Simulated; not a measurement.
**Single-point calculation, with input and output: CF3O2S**

- system: CF3O2S, multiplicity 2
- method: RPA (PBE)/def2-SVP, UKS

The geometry was optimised with r2SCAN/def2-SVP.

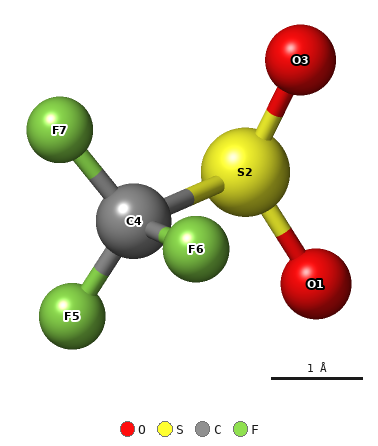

Figure 1. The input geometry (ball-and-stick view, seen at a tilt; atoms are numbered from 1 in the order of the input). Bond lengths as drawn: C–F 1.32 Å, C–S 1.94 Å and O–S 1.48 Å.

### The input
```yaml
crystal:
  periodic: [false, false, false]
  atoms:
    - {symbol: O, position_ang: [1.488831, -0.563162, 1.033091]}
    - {symbol: S, position_ang: [0.256969, -0.823583, 0.250165]}
    - {symbol: O, position_ang: [0.174321, -1.867160, -0.799780]}
    - {symbol: C, position_ang: [-0.005508, 0.827830, -0.735725]}
    - {symbol: F, position_ang: [-0.051842, 1.825102, 0.127771]}
    - {symbol: F, position_ang: [1.004016, 0.990553, -1.569371]}
    - {symbol: F, position_ang: [-1.140888, 0.738381, -1.402861]}
basis:
  gaussian: {orbitals: def2-SVP}
hamiltonian: {xc: {name: PBE}}
correlation: {method: rpa, frozen_orbitals: {C: 1, F: 1, O: 1, S: 5}}
magnetization: {spin_polarized: true, initial_magnetization: 1}
total_charge: 0
```

Launch command:
```bash
dft run in.yaml --threads 8 --pin off --max-ram 17400MiB --events-out events.jsonl --progress --plain --runs-dir runs
```

### Output
```
Functional definition: PBE
  name "PBE"
  parameter kappa = 0.804
  parameter beta = 0.06672455060314922
  exchange = pbe_x(kappa = kappa, mu = beta*pi^2/3)
  correlation = pbe_c(beta = beta)
952 factors; integrals over basis functions are off by at most 1.1e-3 eV
mean field evaluation 1: about -24071.3081 eV, gradient 5.9e1 eV
mean field evaluation 2: about -24071.3045 eV, gradient 5.9e1 eV
mean field evaluation 4: about -24082.0982 eV, gradient 1.6e1 eV
mean field evaluation 8: about -24083.3587 eV, gradient 6.9e-1 eV
mean field evaluation 16: about -24083.3582 eV, gradient 7.2e-4 eV
mean field evaluation 32: about -24058.9514 eV, gradient 2.5e1 eV
mean field -24083.35817918 eV, -885.0470887986 hartree, gradient 1.1e-6 eV, S^2 0.752150; 2 other end points of the search recorded, 0 dependent functions left out
11 core orbitals not correlated: weight in the atoms' cores, before any rotation towards them, 1.000 or more for the frozen orbitals, at most 0.000 for the correlated occupied ones
reference -24018.99809918 eV, -882.6818994834 hartree; 22, 21 occupied and 69, 70 virtual orbitals, 952 factors
Total energy: -24066.56251615 eV, -884.4298595664 hartree
```

### Summary

- outcome: converged
- total energy: −884.429860 hartree
- SCF energy: −885.047089 hartree
- correlation energy: −1.747960 hartree
- basis functions: 102
- ⟨S²⟩: 0.752
- SCF solution under orbital rotations: stable
- hardware: 8 threads of Arm Neoverse V2, 24 GiB of memory available, shared host
- wall time: 2.1 s (CPU time 14 s)
- peak memory: 0.25 GiB
